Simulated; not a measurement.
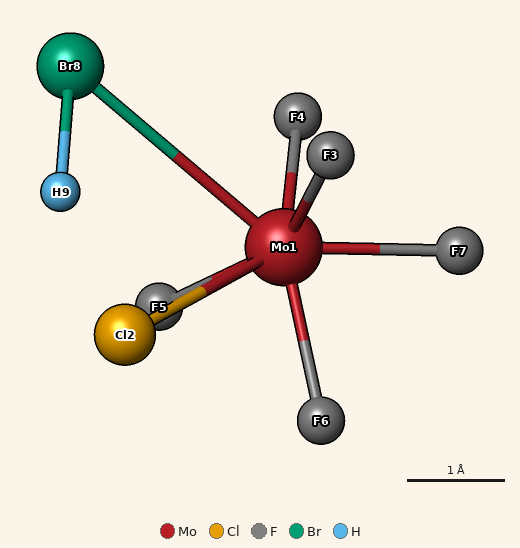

*The input geometry (ball-and-stick view, seen at a tilt; atoms are numbered from 1 in the order of the input). Sticks mark near contacts.*

# Molecular dynamics of MoHBrClF₅ (part 1 of 4)

MoHBrClF₅, computed with RKS PBE/def2-SVP.

It belongs to a series of runs on one base structure; here: dynamics from the highest image of the converged band. Figures and captions count atoms from 1; the log counts them from 0 in places.

**The program's output**
```
Engine: dft, aarch64-unknown-linux-gnu
Functional definition: PBE
  parameter kappa = 0.804
  parameter beta = 0.06672455060314922
  exchange = pbe_x(kappa = kappa, mu = beta*pi^2/3)
  correlation = pbe_c(beta = beta)
1641 factors; their error is unknown
mean field evaluation 1: about -97967.7118 eV, gradient 8.5e1 eV
mean field evaluation 2: about -97658.4537 eV, gradient 3.7e2 eV
mean field evaluation 4: about -97977.2904 eV, gradient 4.5e1 eV
mean field evaluation 8: about -97980.9805 eV, gradient 2.5e0 eV
mean field evaluation 16: about -97980.8826 eV, gradient 3.2e-2 eV
mean field -97980.88261018 eV, -3600.7310220966 hartree, gradient 1.9e-5 eV, S^2 0.000000; 0 other end points of the search recorded, 0 dependent functions left out
the calculation of the forces begins
reference -97980.88268241 eV, -3600.7310247509 hartree; 56, 56 occupied and 100, 100 virtual orbitals, 1641 factors
md step     0: t =     0.00 fs  T =   300.0 K  F+E_penalty+E_count = -97980.88261018 eV  E_kin = 0.271446 eV  conserved = -97980.61116418 eV  (39 SCF iters)
these checks for a lower state are left out or cut short: starts, cluster_reference, orbital_swaps, neighbouring_geometries, increment
1641 factors; their error is unknown
mean field evaluation 32: about -97980.8819 eV, gradient 8.6e-4 eV
mean field -97980.88191801 eV, -3600.7309966597 hartree, gradient 2.2e-5 eV, S^2 0.000000; 0 other end points of the search recorded, 0 dependent functions left out
the calculation of the forces begins
reference -97980.88199023 eV, -3600.7309993138 hartree; 56, 56 occupied and 100, 100 virtual orbitals, 1641 factors
md step     1: t =     0.50 fs  T =   299.2 K  F+E_penalty+E_count = -97980.88191801 eV  E_kin = 0.270754 eV  conserved = -97980.61116401 eV  (35 SCF iters)
[... from here on the SCF iterations and repeated set-up lines of each step are left out, up to the last step ...]
md step     2: t =     1.00 fs  T =   297.5 K  F+E_penalty+E_count = -97980.88031405 eV  E_kin = 0.269151 eV  conserved = -97980.61116351 eV  (36 SCF iters)
md step     3: t =     1.50 fs  T =   294.7 K  F+E_penalty+E_count = -97980.87781425 eV  E_kin = 0.266652 eV  conserved = -97980.61116225 eV  (36 SCF iters)
md step     4: t =     2.00 fs  T =   291.0 K  F+E_penalty+E_count = -97980.87444550 eV  E_kin = 0.263285 eV  conserved = -97980.61116049 eV  (36 SCF iters)
md step     5: t =     2.50 fs  T =   286.3 K  F+E_penalty+E_count = -97980.87024494 eV  E_kin = 0.259087 eV  conserved = -97980.61115776 eV  (36 SCF iters)
md step     6: t =     3.00 fs  T =   280.8 K  F+E_penalty+E_count = -97980.86526240 eV  E_kin = 0.254108 eV  conserved = -97980.61115422 eV  (36 SCF iters)
md step     7: t =     3.50 fs  T =   274.5 K  F+E_penalty+E_count = -97980.85956089 eV  E_kin = 0.248411 eV  conserved = -97980.61114981 eV  (36 SCF iters)
md step     8: t =     4.00 fs  T =   267.5 K  F+E_penalty+E_count = -97980.85321803 eV  E_kin = 0.242074 eV  conserved = -97980.61114441 eV  (36 SCF iters)
md step     9: t =     4.50 fs  T =   259.9 K  F+E_penalty+E_count = -97980.84632713 eV  E_kin = 0.235189 eV  conserved = -97980.61113795 eV  (36 SCF iters)
md step    10: t =     5.00 fs  T =   251.8 K  F+E_penalty+E_count = -97980.83899752 eV  E_kin = 0.227867 eV  conserved = -97980.61113051 eV  (36 SCF iters)
md step    11: t =     5.50 fs  T =   243.4 K  F+E_penalty+E_count = -97980.83135352 eV  E_kin = 0.220231 eV  conserved = -97980.61112220 eV  (36 SCF iters)
md step    12: t =     6.00 fs  T =   234.8 K  F+E_penalty+E_count = -97980.82353249 eV  E_kin = 0.212419 eV  conserved = -97980.61111317 eV  (36 SCF iters)
md step    13: t =     6.50 fs  T =   226.1 K  F+E_penalty+E_count = -97980.81568146 eV  E_kin = 0.204578 eV  conserved = -97980.61110380 eV  (36 SCF iters)
md step    14: t =     7.00 fs  T =   217.6 K  F+E_penalty+E_count = -97980.80795206 eV  E_kin = 0.196858 eV  conserved = -97980.61109444 eV  (36 SCF iters)
md step    15: t =     7.50 fs  T =   209.3 K  F+E_penalty+E_count = -97980.80049480 eV  E_kin = 0.189409 eV  conserved = -97980.61108577 eV  (36 SCF iters)
md step    16: t =     8.00 fs  T =   201.6 K  F+E_penalty+E_count = -97980.79345148 eV  E_kin = 0.182374 eV  conserved = -97980.61107778 eV  (37 SCF iters)
md step    17: t =     8.50 fs  T =   194.4 K  F+E_penalty+E_count = -97980.78694959 eV  E_kin = 0.175878 eV  conserved = -97980.61107111 eV  (37 SCF iters)
md step    18: t =     9.00 fs  T =   187.9 K  F+E_penalty+E_count = -97980.78109518 eV  E_kin = 0.170029 eV  conserved = -97980.61106609 eV  (37 SCF iters)
md step    19: t =     9.50 fs  T =   182.3 K  F+E_penalty+E_count = -97980.77596808 eV  E_kin = 0.164905 eV  conserved = -97980.61106292 eV  (28 SCF iters)
md step    20: t =    10.00 fs  T =   177.4 K  F+E_penalty+E_count = -97980.77161880 eV  E_kin = 0.160557 eV  conserved = -97980.61106166 eV  (28 SCF iters)
md step    21: t =    10.50 fs  T =   173.5 K  F+E_penalty+E_count = -97980.76806752 eV  E_kin = 0.157005 eV  conserved = -97980.61106221 eV  (59 SCF iters)
md step    22: t =    11.00 fs  T =   170.5 K  F+E_penalty+E_count = -97980.76530518 eV  E_kin = 0.154241 eV  conserved = -97980.61106415 eV  (37 SCF iters)
md step    23: t =    11.50 fs  T =   168.2 K  F+E_penalty+E_count = -97980.76329742 eV  E_kin = 0.152230 eV  conserved = -97980.61106749 eV  (36 SCF iters)
md step    24: t =    12.00 fs  T =   166.8 K  F+E_penalty+E_count = -97980.76198888 eV  E_kin = 0.150916 eV  conserved = -97980.61107249 eV  (35 SCF iters)
md step    25: t =    12.50 fs  T =   166.0 K  F+E_penalty+E_count = -97980.76130633 eV  E_kin = 0.150229 eV  conserved = -97980.61107748 eV  (36 SCF iters)
md step    26: t =    13.00 fs  T =   165.9 K  F+E_penalty+E_count = -97980.76116791 eV  E_kin = 0.150085 eV  conserved = -97980.61108276 eV  (36 SCF iters)
md step    27: t =    13.50 fs  T =   166.2 K  F+E_penalty+E_count = -97980.76148549 eV  E_kin = 0.150397 eV  conserved = -97980.61108813 eV  (36 SCF iters)
md step    28: t =    14.00 fs  T =   167.0 K  F+E_penalty+E_count = -97980.76216915 eV  E_kin = 0.151076 eV  conserved = -97980.61109345 eV  (36 SCF iters)
md step    29: t =    14.50 fs  T =   168.0 K  F+E_penalty+E_count = -97980.76312963 eV  E_kin = 0.152031 eV  conserved = -97980.61109845 eV  (36 SCF iters)
md step    30: t =    15.00 fs  T =   169.3 K  F+E_penalty+E_count = -97980.76428042 eV  E_kin = 0.153177 eV  conserved = -97980.61110326 eV  (36 SCF iters)
md step    31: t =    15.50 fs  T =   170.7 K  F+E_penalty+E_count = -97980.76553773 eV  E_kin = 0.154430 eV  conserved = -97980.61110791 eV  (36 SCF iters)
md step    32: t =    16.00 fs  T =   172.1 K  F+E_penalty+E_count = -97980.76682037 eV  E_kin = 0.155708 eV  conserved = -97980.61111258 eV  (36 SCF iters)
md step    33: t =    16.50 fs  T =   173.4 K  F+E_penalty+E_count = -97980.76804847 eV  E_kin = 0.156931 eV  conserved = -97980.61111706 eV  (36 SCF iters)
md step    34: t =    17.00 fs  T =   174.6 K  F+E_penalty+E_count = -97980.76914382 eV  E_kin = 0.158022 eV  conserved = -97980.61112180 eV  (36 SCF iters)
md step    35: t =    17.50 fs  T =   175.6 K  F+E_penalty+E_count = -97980.77002813 eV  E_kin = 0.158902 eV  conserved = -97980.61112656 eV  (36 SCF iters)
md step    36: t =    18.00 fs  T =   176.3 K  F+E_penalty+E_count = -97980.77062435 eV  E_kin = 0.159493 eV  conserved = -97980.61113114 eV  (36 SCF iters)
md step    37: t =    18.50 fs  T =   176.5 K  F+E_penalty+E_count = -97980.77085867 eV  E_kin = 0.159723 eV  conserved = -97980.61113571 eV  (36 SCF iters)
md step    38: t =    19.00 fs  T =   176.3 K  F+E_penalty+E_count = -97980.77066229 eV  E_kin = 0.159523 eV  conserved = -97980.61113943 eV  (35 SCF iters)
md step    39: t =    19.50 fs  T =   175.5 K  F+E_penalty+E_count = -97980.76997840 eV  E_kin = 0.158836 eV  conserved = -97980.61114244 eV  (36 SCF iters)
md step    40: t =    20.00 fs  T =   174.2 K  F+E_penalty+E_count = -97980.76876623 eV  E_kin = 0.157622 eV  conserved = -97980.61114392 eV  (36 SCF iters)
md step    41: t =    20.50 fs  T =   172.3 K  F+E_penalty+E_count = -97980.76700930 eV  E_kin = 0.155866 eV  conserved = -97980.61114367 eV  (36 SCF iters)
md step    42: t =    21.00 fs  T =   169.7 K  F+E_penalty+E_count = -97980.76472053 eV  E_kin = 0.153580 eV  conserved = -97980.61114096 eV  (36 SCF iters)
md step    43: t =    21.50 fs  T =   166.7 K  F+E_penalty+E_count = -97980.76194825 eV  E_kin = 0.150812 eV  conserved = -97980.61113608 eV  (36 SCF iters)
md step    44: t =    22.00 fs  T =   163.2 K  F+E_penalty+E_count = -97980.75877574 eV  E_kin = 0.147647 eV  conserved = -97980.61112918 eV  (36 SCF iters)
md step    45: t =    22.50 fs  T =   159.4 K  F+E_penalty+E_count = -97980.75531720 eV  E_kin = 0.144196 eV  conserved = -97980.61112071 eV  (36 SCF iters)
md step    46: t =    23.00 fs  T =   155.4 K  F+E_penalty+E_count = -97980.75170763 eV  E_kin = 0.140596 eV  conserved = -97980.61111182 eV  (36 SCF iters)
md step    47: t =    23.50 fs  T =   151.4 K  F+E_penalty+E_count = -97980.74808609 eV  E_kin = 0.136982 eV  conserved = -97980.61110376 eV  (36 SCF iters)
md step    48: t =    24.00 fs  T =   147.5 K  F+E_penalty+E_count = -97980.74457573 eV  E_kin = 0.133478 eV  conserved = -97980.61109800 eV  (36 SCF iters)
md step    49: t =    24.50 fs  T =   143.9 K  F+E_penalty+E_count = -97980.74126258 eV  E_kin = 0.130167 eV  conserved = -97980.61109532 eV  (36 SCF iters)
md step    50: t =    25.00 fs  T =   140.5 K  F+E_penalty+E_count = -97980.73818013 eV  E_kin = 0.127083 eV  conserved = -97980.61109696 eV  (37 SCF iters)
md step    51: t =    25.50 fs  T =   137.3 K  F+E_penalty+E_count = -97980.73529867 eV  E_kin = 0.124196 eV  conserved = -97980.61110250 eV  (37 SCF iters)
md step    52: t =    26.00 fs  T =   134.2 K  F+E_penalty+E_count = -97980.73252871 eV  E_kin = 0.121418 eV  conserved = -97980.61111111 eV  (37 SCF iters)
md step    53: t =    26.50 fs  T =   131.1 K  F+E_penalty+E_count = -97980.72973334 eV  E_kin = 0.118613 eV  conserved = -97980.61112075 eV  (37 SCF iters)
md step    54: t =    27.00 fs  T =   127.8 K  F+E_penalty+E_count = -97980.72675357 eV  E_kin = 0.115622 eV  conserved = -97980.61113147 eV  (39 SCF iters)
md step    55: t =    27.50 fs  T =   124.1 K  F+E_penalty+E_count = -97980.72342970 eV  E_kin = 0.112290 eV  conserved = -97980.61113979 eV  (37 SCF iters)
md step    56: t =    28.00 fs  T =   119.9 K  F+E_penalty+E_count = -97980.71963389 eV  E_kin = 0.108489 eV  conserved = -97980.61114476 eV  (37 SCF iters)
md step    57: t =    28.50 fs  T =   115.1 K  F+E_penalty+E_count = -97980.71528970 eV  E_kin = 0.104144 eV  conserved = -97980.61114558 eV  (37 SCF iters)
md step    58: t =    29.00 fs  T =   109.7 K  F+E_penalty+E_count = -97980.71038598 eV  E_kin = 0.099244 eV  conserved = -97980.61114189 eV  (37 SCF iters)
md step    59: t =    29.50 fs  T =   103.7 K  F+E_penalty+E_count = -97980.70498225 eV  E_kin = 0.093847 eV  conserved = -97980.61113478 eV  (37 SCF iters)
md step    60: t =    30.00 fs  T =    97.3 K  F+E_penalty+E_count = -97980.69920078 eV  E_kin = 0.088077 eV  conserved = -97980.61112380 eV  (37 SCF iters)
md step    61: t =    30.50 fs  T =    90.7 K  F+E_penalty+E_count = -97980.69321786 eV  E_kin = 0.082107 eV  conserved = -97980.61111064 eV  (37 SCF iters)
md step    62: t =    31.00 fs  T =    84.2 K  F+E_penalty+E_count = -97980.68724358 eV  E_kin = 0.076147 eV  conserved = -97980.61109653 eV  (37 SCF iters)
md step    63: t =    31.50 fs  T =    77.8 K  F+E_penalty+E_count = -97980.68150215 eV  E_kin = 0.070419 eV  conserved = -97980.61108298 eV  (37 SCF iters)
md step    64: t =    32.00 fs  T =    72.0 K  F+E_penalty+E_count = -97980.67621018 eV  E_kin = 0.065139 eV  conserved = -97980.61107108 eV  (38 SCF iters)
md step    65: t =    32.50 fs  T =    66.9 K  F+E_penalty+E_count = -97980.67155730 eV  E_kin = 0.060495 eV  conserved = -97980.61106195 eV  (38 SCF iters)
md step    66: t =    33.00 fs  T =    62.6 K  F+E_penalty+E_count = -97980.66768868 eV  E_kin = 0.056632 eV  conserved = -97980.61105649 eV  (38 SCF iters)
md step    67: t =    33.50 fs  T =    59.3 K  F+E_penalty+E_count = -97980.66469121 eV  E_kin = 0.053636 eV  conserved = -97980.61105521 eV  (29 SCF iters)
md step    68: t =    34.00 fs  T =    56.9 K  F+E_penalty+E_count = -97980.66258470 eV  E_kin = 0.051526 eV  conserved = -97980.61105842 eV  (38 SCF iters)
md step    69: t =    34.50 fs  T =    55.5 K  F+E_penalty+E_count = -97980.66131789 eV  E_kin = 0.050252 eV  conserved = -97980.61106596 eV  (38 SCF iters)
md step    70: t =    35.00 fs  T =    54.9 K  F+E_penalty+E_count = -97980.66077181 eV  E_kin = 0.049694 eV  conserved = -97980.61107796 eV  (38 SCF iters)
md step    71: t =    35.50 fs  T =    54.9 K  F+E_penalty+E_count = -97980.66076669 eV  E_kin = 0.049675 eV  conserved = -97980.61109214 eV  (38 SCF iters)
md step    72: t =    36.00 fs  T =    55.2 K  F+E_penalty+E_count = -97980.66108300 eV  E_kin = 0.049975 eV  conserved = -97980.61110753 eV  (37 SCF iters)
md step    73: t =    36.50 fs  T =    55.7 K  F+E_penalty+E_count = -97980.66148402 eV  E_kin = 0.050362 eV  conserved = -97980.61112221 eV  (37 SCF iters)
md step    74: t =    37.00 fs  T =    55.9 K  F+E_penalty+E_count = -97980.66174780 eV  E_kin = 0.050614 eV  conserved = -97980.61113386 eV  (37 SCF iters)
md step    75: t =    37.50 fs  T =    55.9 K  F+E_penalty+E_count = -97980.66170279 eV  E_kin = 0.050562 eV  conserved = -97980.61114039 eV  (37 SCF iters)
md step    76: t =    38.00 fs  T =    55.4 K  F+E_penalty+E_count = -97980.66126158 eV  E_kin = 0.050122 eV  conserved = -97980.61113981 eV  (40 SCF iters)
md step    77: t =    38.50 fs  T =    54.5 K  F+E_penalty+E_count = -97980.66044808 eV  E_kin = 0.049317 eV  conserved = -97980.61113144 eV  (37 SCF iters)
md step    78: t =    39.00 fs  T =    53.4 K  F+E_penalty+E_count = -97980.65940784 eV  E_kin = 0.048292 eV  conserved = -97980.61111589 eV  (37 SCF iters)
md step    79: t =    39.50 fs  T =    52.3 K  F+E_penalty+E_count = -97980.65839680 eV  E_kin = 0.047301 eV  conserved = -97980.61109541 eV  (37 SCF iters)
md step    80: t =    40.00 fs  T =    51.6 K  F+E_penalty+E_count = -97980.65774482 eV  E_kin = 0.046671 eV  conserved = -97980.61107371 eV  (37 SCF iters)
md step    81: t =    40.50 fs  T =    51.7 K  F+E_penalty+E_count = -97980.65779737 eV  E_kin = 0.046742 eV  conserved = -97980.61105524 eV  (29 SCF iters)
md step    82: t =    41.00 fs  T =    52.8 K  F+E_penalty+E_count = -97980.65884651 eV  E_kin = 0.047802 eV  conserved = -97980.61104412 eV  (29 SCF iters)
md step    83: t =    41.50 fs  T =    55.3 K  F+E_penalty+E_count = -97980.66106713 eV  E_kin = 0.050024 eV  conserved = -97980.61104307 eV  (28 SCF iters)
md step    84: t =    42.00 fs  T =    59.0 K  F+E_penalty+E_count = -97980.66447551 eV  E_kin = 0.053423 eV  conserved = -97980.61105259 eV  (28 SCF iters)
md step    85: t =    42.50 fs  T =    63.9 K  F+E_penalty+E_count = -97980.66892175 eV  E_kin = 0.057851 eV  conserved = -97980.61107077 eV  (29 SCF iters)
md step    86: t =    43.00 fs  T =    69.7 K  F+E_penalty+E_count = -97980.67411861 eV  E_kin = 0.063025 eV  conserved = -97980.61109396 eV  (37 SCF iters)
md step    87: t =    43.50 fs  T =    75.8 K  F+E_penalty+E_count = -97980.67969782 eV  E_kin = 0.068580 eV  conserved = -97980.61111769 eV  (37 SCF iters)
md step    88: t =    44.00 fs  T =    81.9 K  F+E_penalty+E_count = -97980.68527931 eV  E_kin = 0.074141 eV  conserved = -97980.61113819 eV  (37 SCF iters)
md step    89: t =    44.50 fs  T =    87.7 K  F+E_penalty+E_count = -97980.69053382 eV  E_kin = 0.079382 eV  conserved = -97980.61115203 eV  (37 SCF iters)
md step    90: t =    45.00 fs  T =    92.9 K  F+E_penalty+E_count = -97980.69523000 eV  E_kin = 0.084072 eV  conserved = -97980.61115766 eV  (37 SCF iters)
md step    91: t =    45.50 fs  T =    97.4 K  F+E_penalty+E_count = -97980.69925725 eV  E_kin = 0.088101 eV  conserved = -97980.61115654 eV  (37 SCF iters)
md step    92: t =    46.00 fs  T =   101.1 K  F+E_penalty+E_count = -97980.70262023 eV  E_kin = 0.091471 eV  conserved = -97980.61114923 eV  (36 SCF iters)
md step    93: t =    46.50 fs  T =   104.2 K  F+E_penalty+E_count = -97980.70542175 eV  E_kin = 0.094284 eV  conserved = -97980.61113785 eV  (37 SCF iters)
md step    94: t =    47.00 fs  T =   106.9 K  F+E_penalty+E_count = -97980.70783117 eV  E_kin = 0.096707 eV  conserved = -97980.61112463 eV  (37 SCF iters)
md step    95: t =    47.50 fs  T =   109.3 K  F+E_penalty+E_count = -97980.71005047 eV  E_kin = 0.098939 eV  conserved = -97980.61111156 eV  (37 SCF iters)
md step    96: t =    48.00 fs  T =   111.8 K  F+E_penalty+E_count = -97980.71228254 eV  E_kin = 0.101182 eV  conserved = -97980.61110025 eV  (37 SCF iters)
md step    97: t =    48.50 fs  T =   114.5 K  F+E_penalty+E_count = -97980.71470494 eV  E_kin = 0.103613 eV  conserved = -97980.61109188 eV  (37 SCF iters)
md step    98: t =    49.00 fs  T =   117.6 K  F+E_penalty+E_count = -97980.71745065 eV  E_kin = 0.106364 eV  conserved = -97980.61108702 eV  (36 SCF iters)
md step    99: t =    49.50 fs  T =   121.0 K  F+E_penalty+E_count = -97980.72059660 eV  E_kin = 0.109510 eV  conserved = -97980.61108618 eV  (39 SCF iters)
md step   100: t =    50.00 fs  T =   125.0 K  F+E_penalty+E_count = -97980.72415719 eV  E_kin = 0.113069 eV  conserved = -97980.61108851 eV  (37 SCF iters)
md step   101: t =    50.50 fs  T =   129.3 K  F+E_penalty+E_count = -97980.72808799 eV  E_kin = 0.116993 eV  conserved = -97980.61109491 eV  (37 SCF iters)
md step   102: t =    51.00 fs  T =   133.9 K  F+E_penalty+E_count = -97980.73228770 eV  E_kin = 0.121183 eV  conserved = -97980.61110442 eV  (37 SCF iters)
md step   103: t =    51.50 fs  T =   138.7 K  F+E_penalty+E_count = -97980.73660923 eV  E_kin = 0.125494 eV  conserved = -97980.61111566 eV  (37 SCF iters)
md step   104: t =    52.00 fs  T =   143.4 K  F+E_penalty+E_count = -97980.74087397 eV  E_kin = 0.129746 eV  conserved = -97980.61112791 eV  (37 SCF iters)
md step   105: t =    52.50 fs  T =   147.8 K  F+E_penalty+E_count = -97980.74488676 eV  E_kin = 0.133747 eV  conserved = -97980.61113999 eV  (37 SCF iters)
md step   106: t =    53.00 fs  T =   151.7 K  F+E_penalty+E_count = -97980.74845449 eV  E_kin = 0.137304 eV  conserved = -97980.61115079 eV  (37 SCF iters)
md step   107: t =    53.50 fs  T =   155.0 K  F+E_penalty+E_count = -97980.75140500 eV  E_kin = 0.140246 eV  conserved = -97980.61115908 eV  (37 SCF iters)
md step   108: t =    54.00 fs  T =   157.4 K  F+E_penalty+E_count = -97980.75360592 eV  E_kin = 0.142442 eV  conserved = -97980.61116364 eV  (36 SCF iters)
md step   109: t =    54.50 fs  T =   158.9 K  F+E_penalty+E_count = -97980.75498193 eV  E_kin = 0.143818 eV  conserved = -97980.61116408 eV  (36 SCF iters)
md step   110: t =    55.00 fs  T =   159.6 K  F+E_penalty+E_count = -97980.75552541 eV  E_kin = 0.144366 eV  conserved = -97980.61115982 eV  (36 SCF iters)
md step   111: t =    55.50 fs  T =   159.3 K  F+E_penalty+E_count = -97980.75530243 eV  E_kin = 0.144151 eV  conserved = -97980.61115120 eV  (36 SCF iters)
md step   112: t =    56.00 fs  T =   158.4 K  F+E_penalty+E_count = -97980.75444835 eV  E_kin = 0.143309 eV  conserved = -97980.61113901 eV  (36 SCF iters)
```

The PBE/def2-SVP dynamics run behind this (9 atoms in its input) took 9.8 min of wall time on 4 threads of Arm Neoverse V1, with a peak memory of 0.26 GiB. Launch command: `dft run input.yaml --threads 4 --pin off --max-ram 5120MiB --backend cpu --events-out ev --progress --plain --runs-dir out`. The host was shared with other jobs. The program was a development build.
